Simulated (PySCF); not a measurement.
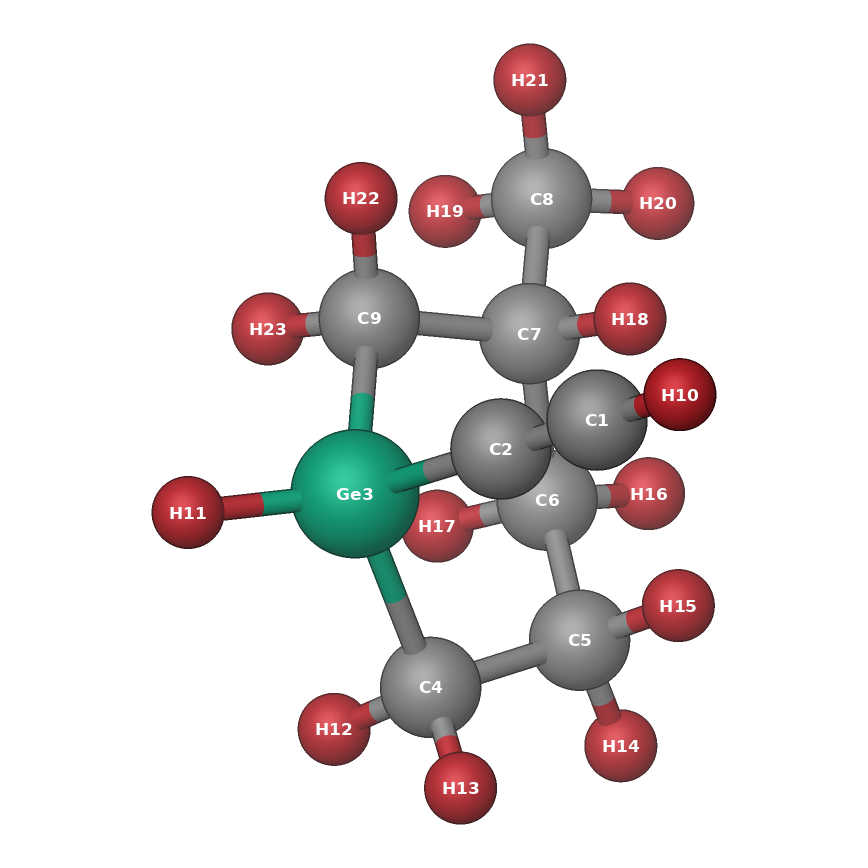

Computed geometry: GFN2-xTB optimisation. No frequency run is at hand to confirm it as a minimum. Electric field gradients from the ground-state density, PBE0/pcSseg-1 (PySCF 2.14.0), non-relativistic apart from any core potentials.

Give the largest field-gradient component, the quadrupole coupling constant and the asymmetry for 73Ge at Ge3 (Q = −196 mb), 2H at H10 (Q = 2.86 mb), 2H at H11 (Q = 2.86 mb), 2H at H12 (Q = 2.86 mb), 2H at H13 (Q = 2.86 mb).

```csv
atom,V_zz (a.u.),e²qQ/h (MHz),η
Ge3,0.822,−37.8,0.24
H10,0.387,0.260,0.00
H11,0.149,0.100,0.01
H12,0.311,0.209,0.03
H13,0.313,0.210,0.03
```

The geometry is semi-empirical. Around Ge such bond lengths and angles can be off by a tenth of an ångström or more and by several degrees, and values that hang on the shape move with them.

Cost: the PBE0/pcSseg-1 NMR shielding run behind this (23 atoms in its input) needed 81 s of wall time on one thread (processor not recorded).
